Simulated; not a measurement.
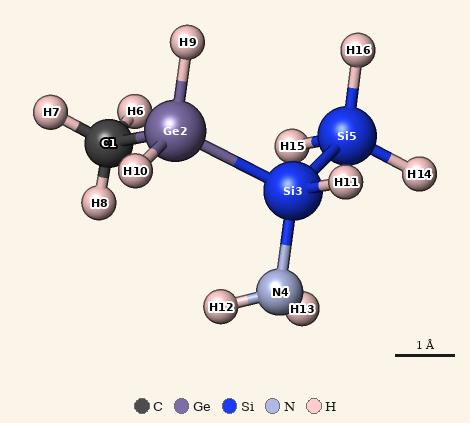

*The structure as given in the input (ball-and-stick view, seen at a tilt; atoms are numbered from 1 in the order of the input). Sticks mark near contacts.*

## CH₁₁GeNSi₂: geometry relaxation (part 1 of 2)

System: CH₁₁GeNSi₂, SMILES [CH3][GeH2][SiH](N)[SiH3].
Method: RHF/def2-SVP.

It belongs to a series of runs on one base structure; here: end point B relaxed. Figures and captions count atoms from 1; the log counts them from 0 in places.

### The program's output
```
The last accepted step is kept in [file] (removed where the run ends without a failure and the disk answers)
Engine: dft, x86_64-unknown-linux-gnu
Functional definition: HF
  exchange = exact_x
  correlation = 0
1613 factors; integrals over basis functions are off by at most 5.1e-4 eV
mean field evaluation 1: about -74866.4421 eV, gradient 3.6e1 eV
mean field evaluation 2: about -74866.4893 eV, gradient 3.6e1 eV
mean field evaluation 4: about -74870.1760 eV, gradient 3.8e0 eV
mean field evaluation 8: about -74870.2389 eV, gradient 2.1e-1 eV
mean field -74870.23913457 eV, -2751.4305393245 hartree, gradient 2.7e-5 eV, S^2 0.000000; 0 other end points of the search recorded, 0 dependent functions left out
the calculation of the forces begins
reference -74870.23913457 eV, -2751.4305393245 hartree; 42, 42 occupied and 109, 109 virtual orbitals, 1613 factors
relax step   1: F+E_penalty+E_count = -74870.23913457 eV  Δ(F+E_penalty+E_count) = +0.000e0 eV  max|allowed force component| = 3.624e0 eV/Å  Δτ_max = 0.0000 Å  (32 SCF iters, accepted)
these checks for a lower state are left out or cut short: starts, cluster_reference, orbital_swaps, neighbouring_geometries, increment
1613 factors; integrals over basis functions are off by at most 5.7e-4 eV
mean field evaluation 16: about -74870.8604 eV, gradient 5.3e-4 eV
mean field -74870.86042666 eV, -2751.4533713880 hartree, gradient 1.4e-5 eV, S^2 0.000000; 0 other end points of the search recorded, 0 dependent functions left out
[... from here on the field's lines of each further geometry are left out, up to the last ...]
relax step   2: F+E_penalty+E_count = -74870.86042666 eV  Δ(F+E_penalty+E_count) = -6.213e-1 eV  max|allowed force component| = 7.532e-1 eV/Å  Δτ_max = 0.1909 Å  (30 SCF iters, accepted)
relax step   3: F+E_penalty+E_count = -74870.91928777 eV  Δ(F+E_penalty+E_count) = -5.886e-2 eV  max|allowed force component| = 5.894e-1 eV/Å  Δτ_max = 0.1340 Å  (30 SCF iters, accepted)
relax step   4: F+E_penalty+E_count = -74870.95097771 eV  Δ(F+E_penalty+E_count) = -3.169e-2 eV  max|allowed force component| = 5.087e-1 eV/Å  Δτ_max = 0.0392 Å  (31 SCF iters, accepted)
relax step   5: F+E_penalty+E_count = -74870.97882269 eV  Δ(F+E_penalty+E_count) = -2.784e-2 eV  max|allowed force component| = 5.659e-1 eV/Å  Δτ_max = 0.1660 Å  (30 SCF iters, accepted)
relax step   6: F+E_penalty+E_count = -74870.97457631 eV  Δ(F+E_penalty+E_count) = +4.246e-3 eV  max|allowed force component| = 1.195e0 eV/Å  Δτ_max = 0.0765 Å  (31 SCF iters, rejected (line search))
relax step   7: F+E_penalty+E_count = -74870.99004913 eV  Δ(F+E_penalty+E_count) = -1.123e-2 eV  max|allowed force component| = 1.733e-1 eV/Å  Δτ_max = 0.0380 Å  (30 SCF iters, accepted)
relax step   8: F+E_penalty+E_count = -74871.00546401 eV  Δ(F+E_penalty+E_count) = -1.541e-2 eV  max|allowed force component| = 2.064e-1 eV/Å  Δτ_max = 0.1000 Å  (30 SCF iters, accepted)
relax step   9: F+E_penalty+E_count = -74870.94532350 eV  Δ(F+E_penalty+E_count) = +6.014e-2 eV  max|allowed force component| = 2.792e0 eV/Å  Δτ_max = 0.1465 Å  (30 SCF iters, rejected (line search))
relax step  10: F+E_penalty+E_count = -74871.01992765 eV  Δ(F+E_penalty+E_count) = -1.446e-2 eV  max|allowed force component| = 1.815e-1 eV/Å  Δτ_max = 0.0732 Å  (30 SCF iters, accepted)
relax step  11: F+E_penalty+E_count = -74871.03243974 eV  Δ(F+E_penalty+E_count) = -1.251e-2 eV  max|allowed force component| = 1.567e-1 eV/Å  Δτ_max = 0.0750 Å  (30 SCF iters, accepted)
relax step  12: F+E_penalty+E_count = -74871.03802846 eV  Δ(F+E_penalty+E_count) = -5.589e-3 eV  max|allowed force component| = 9.215e-2 eV/Å  Δτ_max = 0.1125 Å  (30 SCF iters, accepted)
relax step  13: F+E_penalty+E_count = -74871.04085391 eV  Δ(F+E_penalty+E_count) = -2.825e-3 eV  max|allowed force component| = 5.855e-2 eV/Å  Δτ_max = 0.0625 Å  (31 SCF iters, accepted)
relax step  14: F+E_penalty+E_count = -74871.04066917 eV  Δ(F+E_penalty+E_count) = +1.847e-4 eV  max|allowed force component| = 6.742e-2 eV/Å  Δτ_max = 0.0383 Å  (31 SCF iters, rejected (line search))
relax step  15: F+E_penalty+E_count = -74871.04153175 eV  Δ(F+E_penalty+E_count) = -6.778e-4 eV  max|allowed force component| = 3.437e-2 eV/Å  Δτ_max = 0.0183 Å  (26 SCF iters, accepted)
relax step  16: F+E_penalty+E_count = -74871.04172771 eV  Δ(F+E_penalty+E_count) = -1.960e-4 eV  max|allowed force component| = 1.530e-2 eV/Å  Δτ_max = 0.0240 Å  (24 SCF iters, accepted)
the calculation of the forces begins
reference -74871.04186592 eV, -2751.4600391577 hartree; 42, 42 occupied and 109, 109 virtual orbitals, 1613 factors
relax step  17: F+E_penalty+E_count = -74871.04186592 eV  Δ(F+E_penalty+E_count) = -1.382e-4 eV  max|allowed force component| = 1.044e-2 eV/Å  Δτ_max = 0.0082 Å  (25 SCF iters, accepted)
1613 factors; integrals over basis functions are off by at most 5.3e-4 eV
mean field evaluation 128: about -74871.0391 eV, gradient 6.3e-1 eV
```

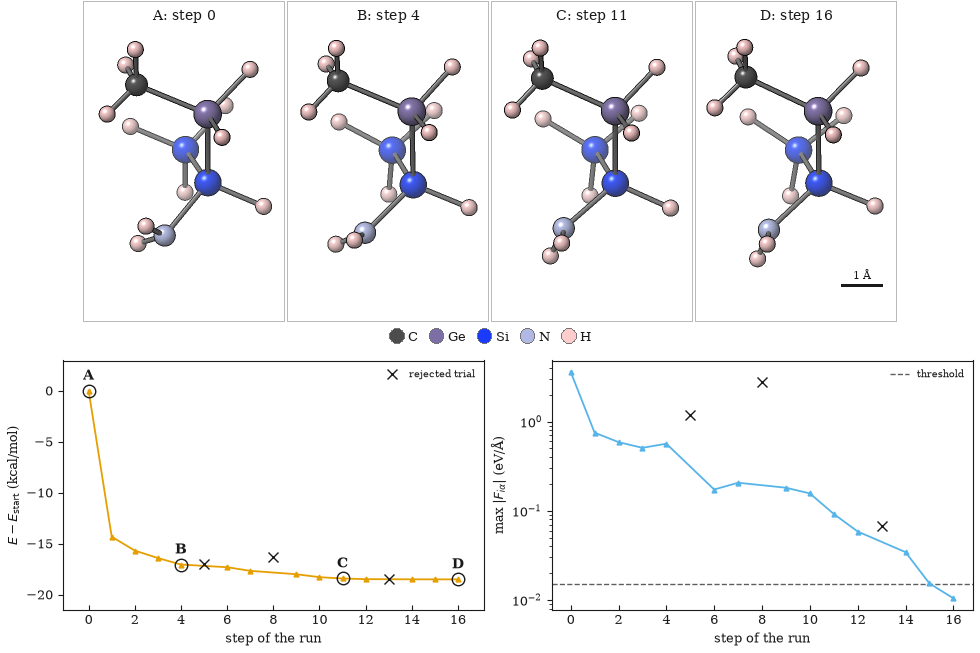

*Frames of the relaxation (ball-and-stick view, seen at an oblique angle) above the curves, on which the letters mark them (the first geometry is step 0 here and step 1 in the log).*

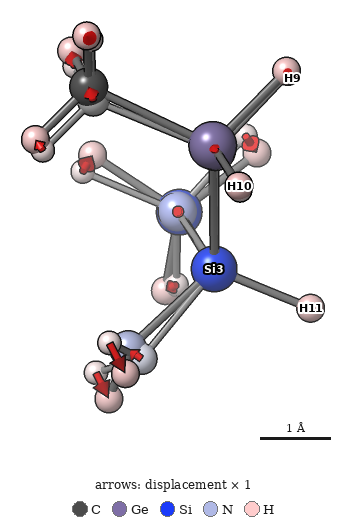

*Start (faint) and end (solid) with the displacements as red arrows, at true length (ball-and-stick view, seen at an oblique angle). The two geometries are laid on each other by the best rigid fit.*

After 16 geometry steps the energy has fallen by 18.5 kcal/mol. The largest force component goes from 3.6 to 0.01 eV/Å. The line search rejected the trial steps at points 5, 8, 13 (counted from 0) and went back. H12 moves most after the best rigid fit: 0.50 Å. Largest moves by element: H 0.50 Å, C 0.25 Å, N 0.24 Å, Si 0.17 Å, Ge 0.12 Å. Among the contacts that change: Si3–Si5 2.219 → 2.370 Å, Ge2–Si3 2.308 → 2.416 Å, C1–Ge2 1.892 → 1.970 Å, C1–H6 1.154 → 1.091 Å. Among the angles that change: Si3–N4–H12 110.5° → 119.9°, N4–Si3–H11 106.0° → 114.5°, H6–C1–H7 104.3° → 108.4°. (Atoms are counted from 1 in the order of the input.)

```
mean field -74871.04186592 eV, -2751.4600391577 hartree, gradient 8.7e-6 eV, S^2 0.000000; 1 other end points of the search recorded, 0 dependent functions left out
the calculation of the forces begins
reference -74871.04186592 eV, -2751.4600391577 hartree; 42, 42 occupied and 109, 109 virtual orbitals, 1613 factors
Total energy: -74871.04186592 eV, -2751.4600391577 hartree
Atom 0 at    -1.677481     1.215391     1.466057 Å, force     0.002221    -0.000286    -0.003570 eV/Å
Atom 1 at     0.282687     1.108885     1.304908 Å, force    -0.003627     0.001363    -0.002346 eV/Å
Atom 2 at     0.935981    -0.593503    -0.280288 Å, force     0.010439     0.006316     0.004946 eV/Å
Atom 3 at     0.248795    -2.102401     0.250469 Å, force     0.001628    -0.006762     0.001131 eV/Å
Atom 4 at     0.108617    -0.135282    -2.453644 Å, force    -0.006892     0.003547    -0.007356 eV/Å
Atom 5 at    -2.122405     1.551909     0.528406 Å, force     0.002163    -0.001467     0.004911 eV/Å
Atom 6 at    -1.961405     1.915324     2.253087 Å, force    -0.003647    -0.000933    -0.001398 eV/Å
Atom 7 at    -2.089008     0.234112     1.706518 Å, force     0.004636     0.006085    -0.001518 eV/Å
Atom 8 at     0.844545     2.477534     0.873542 Å, force    -0.000163    -0.004244     0.004251 eV/Å
Atom 9 at     0.885172     0.779932     2.686966 Å, force    -0.004119    -0.002020    -0.001923 eV/Å
Atom 10 at     2.426200    -0.590827    -0.373148 Å, force    -0.000272    -0.002048    -0.003096 eV/Å
Atom 11 at     0.368894    -2.399035     1.200611 Å, force    -0.000504     0.002874    -0.000223 eV/Å
Atom 12 at     0.249050    -2.896961    -0.360849 Å, force    -0.002135     0.003304    -0.002611 eV/Å
Atom 13 at     0.331577    -1.294337    -3.358330 Å, force     0.000206     0.004667     0.007487 eV/Å
Atom 14 at    -1.349228     0.147663    -2.416172 Å, force     0.005032    -0.001951    -0.001337 eV/Å
Atom 15 at     0.801708     1.047846    -3.025732 Å, force    -0.004966    -0.008446     0.002653 eV/Å
Dipole moment:    -0.043262    -0.278510     0.125289 e Å
```

### Trajectory as extended XYZ (Å, eV, eV/Å), 14 of the 17 frames kept, from step=1 to step=17
```
16
Properties=species:S:1:pos:R:3:forces:R:3 step=1 energy=-74870.23913
C    -1.5482    1.0549    1.3241   -2.1262   3.6241  -0.9329
Ge    0.3408    1.0549    1.2227    1.4519   0.8989   1.0570
Si    0.9550   -0.5718   -0.2953    2.1782  -1.2314   1.1956
N     0.4832   -2.1563    0.2841   -0.9928   0.7219   1.0994
Si    0.0835   -0.1286   -2.2878   -0.7091   1.4089  -0.8306
H    -2.0063    1.3528    0.3075    0.7015  -0.6991   1.6158
H    -1.8902    1.8785    2.0407    0.3408  -1.3552  -0.8546
H    -1.9334    0.1258    1.6331   -0.6795  -1.2856   0.4309
H     0.8735    2.4526    0.7885   -0.1410  -0.2603   0.1324
H     0.9243    0.7297    2.6469   -0.1511   0.1436  -0.4531
H     2.4435   -0.5905   -0.3747    0.0137   0.2668  -0.2226
H    -0.0067   -2.0782    1.1979    0.5080  -0.7627  -1.5343
H    -0.0621   -2.6232   -0.4190   -0.2489  -0.4832   0.5811
H     0.4509   -1.1468   -3.2171    0.2634  -0.7787  -1.0057
H    -1.3841   -0.1141   -2.1356   -0.2666   0.0490  -0.1529
H     0.5600    1.2265   -2.7136   -0.1425  -0.2571  -0.1253
16
Properties=species:S:1:pos:R:3:forces:R:3 step=2 energy=-74870.86043
C    -1.6189    1.1511    1.4195   -0.7352   0.6254  -0.4156
Ge    0.3227    1.0738    1.2741    0.6044   0.2148   0.2093
Si    1.0856   -0.6310   -0.2670   -0.1734  -0.3612   0.1231
N     0.4683   -2.1927    0.2931   -0.0230   0.7532   0.0533
Si    0.1398   -0.1602   -2.3687   -0.2447   0.4412  -0.3459
H    -2.0657    1.4105    0.4422    0.2015  -0.1379   0.4014
H    -1.9600    1.9144    2.1393    0.2992  -0.2977  -0.2118
H    -2.0287    0.1977    1.7232   -0.1360  -0.3324   0.1203
H     0.8377    2.4649    0.8589    0.0282  -0.0163  -0.0568
H     0.9215    0.7821    2.6665   -0.0291  -0.0184   0.0233
H     2.5694   -0.5990   -0.4433   -0.2004  -0.0269   0.1915
H     0.0272   -2.1763    1.2037    0.1782  -0.2860  -0.4336
H    -0.1061   -2.6782   -0.3733    0.0361  -0.1777   0.2670
H     0.4740   -1.1479   -3.4066    0.1405  -0.2672  -0.1419
H    -1.3456   -0.1209   -2.2885   -0.0173  -0.0501   0.1251
H     0.5625    1.1780   -2.8707    0.0710  -0.0629   0.0913
16
Properties=species:S:1:pos:R:3:forces:R:3 step=3 energy=-74870.91929
C    -1.6160    1.1731    1.4070   -0.0913   0.0035   0.1491
Ge    0.3520    1.1162    1.3204   -0.1514  -0.2873  -0.2037
Si    0.9918   -0.6239   -0.2642    0.2356  -0.2902   0.1668
N     0.4799   -2.2232    0.2963   -0.2977   0.5894  -0.3186
Si    0.1124   -0.1400   -2.4298   -0.1467  -0.0214   0.0871
H    -2.0388    1.4497    0.4427    0.0113   0.0379  -0.1007
H    -1.9393    1.9101    2.1396   -0.0747   0.0660   0.0744
H    -2.0398    0.2059    1.6907    0.1183   0.0348  -0.0017
H     0.8829    2.4922    0.8824    0.0248  -0.0216  -0.0297
H     0.9216    0.8150    2.7199    0.0014  -0.0146  -0.0093
H     2.4736   -0.5496   -0.3830   -0.0161  -0.0583  -0.0255
H     0.0752   -2.2887    1.2145    0.1202  -0.0832  -0.1222
H    -0.0457   -2.7949   -0.3470    0.2030   0.0753   0.2320
H     0.4770   -1.1562   -3.4556    0.0108   0.0168   0.1106
H    -1.3737   -0.1107   -2.3206    0.0396   0.0096  -0.0815
H     0.5706    1.1913   -2.9109    0.0131  -0.0566   0.0728
16
Properties=species:S:1:pos:R:3:forces:R:3 step=5 energy=-74870.97882
C    -1.6356    1.1300    1.4472   -0.0855   0.0328  -0.0026
Ge    0.3247    1.1165    1.2817    0.0771   0.0123  -0.0640
Si    1.0045   -0.6057   -0.2712    0.0558   0.0493   0.0731
N     0.3741   -2.1290    0.2655   -0.1600   0.0239  -0.5659
Si    0.1486   -0.1225   -2.4346   -0.0001  -0.0284   0.0337
H    -2.0936    1.3526    0.4820   -0.0119   0.0017   0.0116
H    -1.9623    1.8854    2.1624   -0.0024   0.0119   0.0172
H    -2.0032    0.1587    1.7817    0.0241  -0.0099  -0.0058
H     0.8110    2.4929    0.7952   -0.0020   0.0613   0.0125
H     0.9534    0.8698    2.6664   -0.0018  -0.0147   0.0350
H     2.4899   -0.6047   -0.3500    0.0113   0.0165  -0.0361
H     0.2278   -2.3525    1.2204    0.0166  -0.0907   0.4741
H    -0.1976   -2.6947   -0.3298    0.0655  -0.0594   0.0112
H     0.4560   -1.2025   -3.4064    0.0149  -0.0147   0.0023
H    -1.3284    0.0205   -2.3652   -0.0277   0.0011  -0.0047
H     0.7146    1.1514   -2.9428    0.0260   0.0070   0.0082
```

Time and hardware: the run behind this (16 atoms in its input) needed 31 s of wall time on 2 threads of AMD EPYC 9R45 (Zen 5), with a peak memory of 0.48 GiB. Launch command: `dft run input.yaml --threads 2 --pin off --max-ram 3072MiB --backend cpu --events-out ev --progress --plain --runs-dir out`. The host was shared with other jobs. The program was a development build.
